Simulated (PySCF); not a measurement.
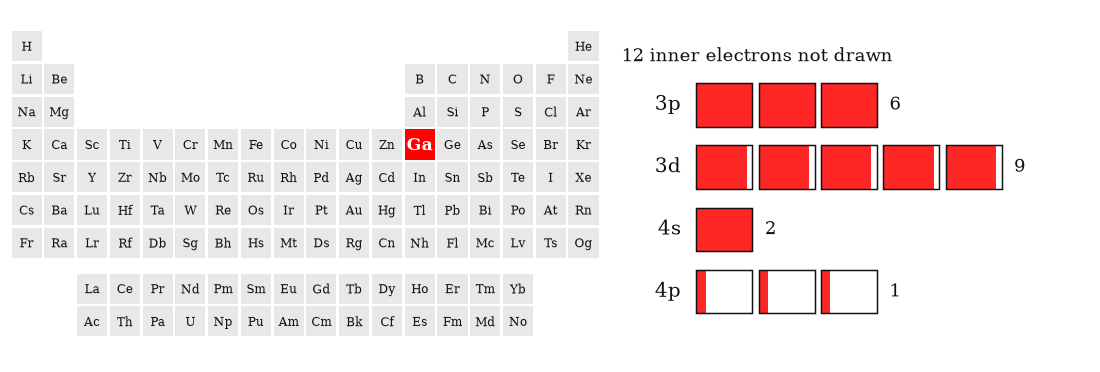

Fig. 1: Left, the place of gallium in the periodic table; right, the outer shells of the nominal configuration: a box for each of the 2l + 1 orbitals, shaded by the share of the shell that is filled, with the electron count at the right.

## Run report: Ga⁺, atomic calculation

Ga⁺, configuration 1s2 2s2 2p6 3s2 3p6 3d9 4s2 4p1, multiplicity 3. Computed at this level: unrestricted r2SCAN, x2c-QZVPPall, spin-free X2C-1e, Gaussian nucleus (PySCF).

**Input file**
```python
from pyscf import gto, scf, dft, mp, cc
import basis_set_exchange as bse
mol = gto.M(atom="Ga 0 0 0", charge=1, spin=2, symmetry="D2h",
            basis=gto.basis.parse(bse.get_basis("x2c-QZVPPall", elements=["Ga"], fmt="nwchem")),
            nucmod="G")
mf = dft.UKS(mol, xc="R2SCAN").sfx2c1e()
mf.irrep_nelec = {'Ag': (6, 5), 'B1g': (1, 1), 'B2g': (1, 1), 'B3g': (1, 1), 'B1u': (3, 2), 'B2u': (2, 2), 'B3u': (2, 2)}
mf.kernel()
```

The script is an equivalent of what the driver set up; the driver started from orbitals of its own, so the log can be shorter than this script's would be, and it computed the properties (radii, ⟨L²⟩, response) afterwards. It held the occupations shell by shell, which the script's counts by irreducible representation don't always enforce.

**The program's output (extracts)**
```
damping factor = 0
level_shift factor = 0
DIIS = <class 'pyscf.scf.diis.CDIIS'>
diis_start_cycle = 1
diis_space = 10
diis_damp = 0
SCF conv_tol = 1e-09
SCF conv_tol_grad = None
number electrons alpha = 16  beta = 14
XC functionals = R2SCAN
    J. W. Furness, A. D. Kaplan, J. Ning, J. P. Perdew, and J. Sun.,  J. Phys. Chem. Lett. 11, 8208-8215 (2020)
    J. W. Furness, A. D. Kaplan, J. Ning, J. P. Perdew, and J. Sun.,  J. Phys. Chem. Lett. 11, 9248-9248 (2020)
    J. W. Furness, A. D. Kaplan, J. Ning, J. P. Perdew, and J. Sun.,  J. Phys. Chem. Lett. 11, 8208-8215 (2020)
    J. W. Furness, A. D. Kaplan, J. Ning, J. P. Perdew, and J. Sun.,  J. Phys. Chem. Lett. 11, 9248-9248 (2020)
cycle= 1 E= -1942.87991521761  delta_E= -0.0182  |g|= 0.103  |ddm|= 0.187
cycle= 2 E= -1942.87910464424  delta_E= 0.000811  |g|= 0.144  |ddm|= 0.0836
cycle= 3 E= -1942.88116053646  delta_E= -0.00206  |g|= 0.00354  |ddm|= 0.0353
cycle= 4 E= -1942.88116338611  delta_E= -2.85e-06  |g|= 0.00087  |ddm|= 0.00299
cycle= 5 E= -1942.88116355743  delta_E= -1.71e-07  |g|= 8.34e-05  |ddm|= 0.000808
cycle= 6 E= -1942.88116355954  delta_E= -2.11e-09  |g|= 7.32e-06  |ddm|= 0.000228
cycle= 7 E= -1942.88116355958  delta_E= -4.27e-11  |g|= 1.16e-06  |ddm|= 4.96e-05
converged SCF energy = -1942.88116355958  <S^2> = 2.0061878  2S+1 = 3.0041223
```

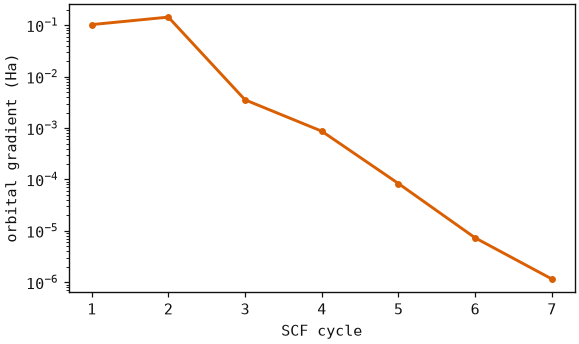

Fig. 2: Convergence: orbital gradient against the SCF cycle. The residual falls almost steadily, with no more than small rises or pauses. It goes from 0.10 to 1.2×10⁻⁶ in 7 steps.

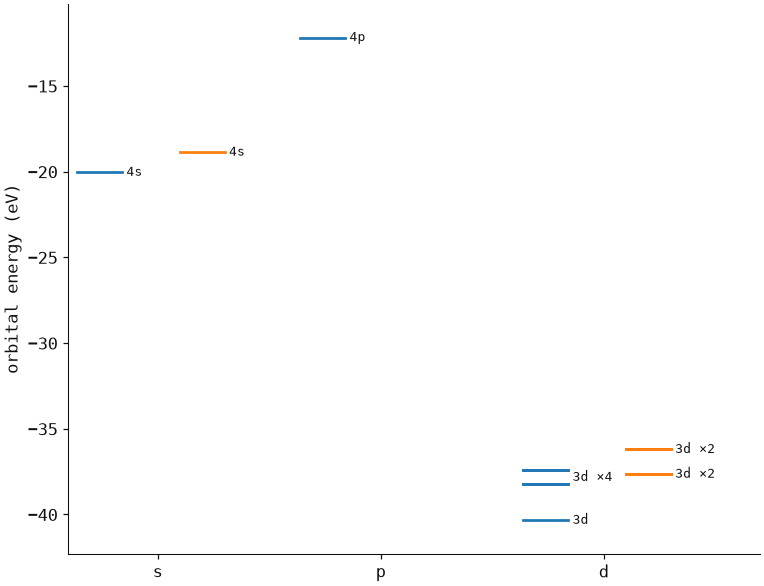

Fig. 3: Orbital energies of the mean field, from the top down to −40.3 eV, by angular momentum, α spin at the left of each column and β at the right; ×n counts the orbitals under one label. Empty levels that the record names by l alone aren't drawn. The highest filled orbital is 4p α at −12.2 eV, the lowest empty one d β at −34.2 eV.

**Key numbers**

| quantity | value |
| --- | --- |
| outcome | converged |
| total energy | −1942.8812 hartree |
| ⟨S²⟩ | 2.006 |
| ⟨L²⟩ | 8.02 |
| SCF iterations | 7 |
| hardware | 1 CPU thread, shared host |
| CPU time | 1.8 s (integrals apart) |

**Remarks**

The driver held the occupations shell by shell, and empty d levels lie below the filled 4s. The script shown fixes the counts by irreducible representation only, so by itself it can fall to another configuration. This is not the ground configuration of the species. ⟨L²⟩ departs from that of the intended term, so the determinant mixes terms.
